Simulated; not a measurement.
## How methods differ on AlH2OF (SMILES [OH][AlH][F])

The species is AlH2OF (5 atoms), meant as a singlet with charge 0. As SMILES, `[OH][AlH][F]`. Geometry: a GFN2-xTB relaxation, a rough one for these elements and not checked as a minimum. This is one conformer, not always the lowest.

```xyz
5

O    -1.0217    0.3258   -0.3273
Al    0.4730   -0.1391    0.1441
F     0.7788   -1.5669    0.9121
H    -1.8711    0.6287   -0.6143
H     1.6411    0.7515   -0.1146
```

Quantity: the energy change with the O1–Al2 bond stretched from 1.635 to 2.043 Å, in eV. The values are calculated.

```
                        level                    kind  program  value (eV)  less FCI/STO-3G  CPU time (all runs)
       HF/STO-3G (restricted)            Hartree–Fock  unnamed        2.91            +0.11               0.18 s
   r2SCAN/STO-3G (restricted)                meta-GGA  unnamed        2.51            -0.29                4.6 s
CAM-B3LYP/STO-3G (restricted)  range-separated hybrid  unnamed        2.66            -0.14                2.3 s
  wB97M-V/STO-3G (restricted)  range-separated hybrid  unnamed        2.65            -0.15                 36 s
      MP2/STO-3G (restricted)     perturbation theory  unnamed        2.90            +0.10               0.18 s
  BCCD(T)/STO-3G (restricted)   coupled cluster or CI  unnamed        2.81            +0.01               0.35 s
  CCSD(T)/STO-3G (restricted)   coupled cluster or CI  unnamed        2.81            +0.01               0.29 s
                   FCI/STO-3G      exact in the basis  unnamed        2.80             0.00                 34 s
```

FCI/STO-3G is exact within its basis and frozen core, so for wave-function methods in that basis the difference is their error; functionals converge differently with the basis, so for them it is only a difference. The first shape isn't each level's own minimum. The values span 2.51 to 2.91 eV. All rows use very small basis sets, so none should be taken for the real molecule's value. In so small a basis fixed costs decide the times, and correlated methods can beat functionals. Times are those of the runs behind each value, whatever else they computed, on shared processors: orders of magnitude only.

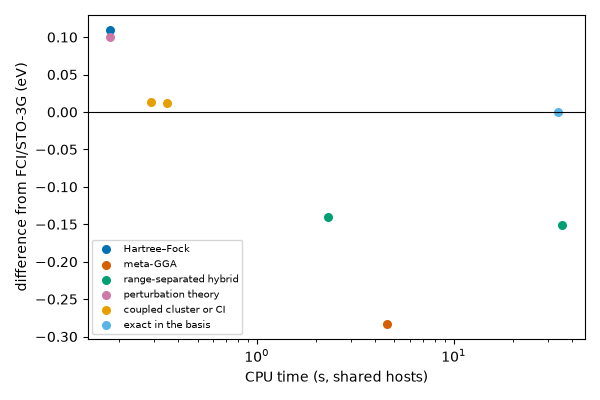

Difference from FCI/STO-3G against processor time, one point a level.

Timing: 16 timed runs behind this (inputs of 5 atoms) took 0.1 to 19 s of wall time each (median 0.65 s), on one thread of Arm Neoverse V2. Launch command of the longest: `dft run job.yaml --threads 1 --pin off --max-ram 2610MiB --events-out events.jsonl --progress --plain --runs-dir runs`. The hosts were shared, and the program was a development build.
